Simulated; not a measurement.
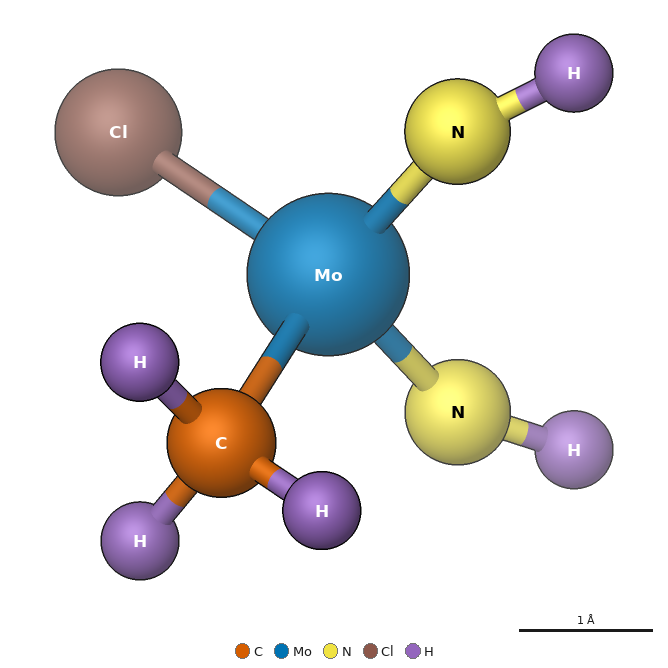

Distant atoms are faded towards the background colour. The species is neutral and a spin singlet. Computed geometry: PBE0-D4/def2-TZVP optimisation. Masses are those of the most abundant isotopes; constants are for the rigid equilibrium geometry.

What kind of rotor is it, and what are its rotational constants in MHz?

Answer. An asymmetric top (Cs): A = 3538, B = 1920, C = 1825 MHz. Ray's parameter κ is −0.89, close to the prolate limit.

Time and hardware: the PBE0-D4/def2-TZVP relaxation behind this (10 atoms in its input) took 16 s of wall time on 4 threads of Intel Xeon 6975P-C. The host was shared, and the program was a development build.
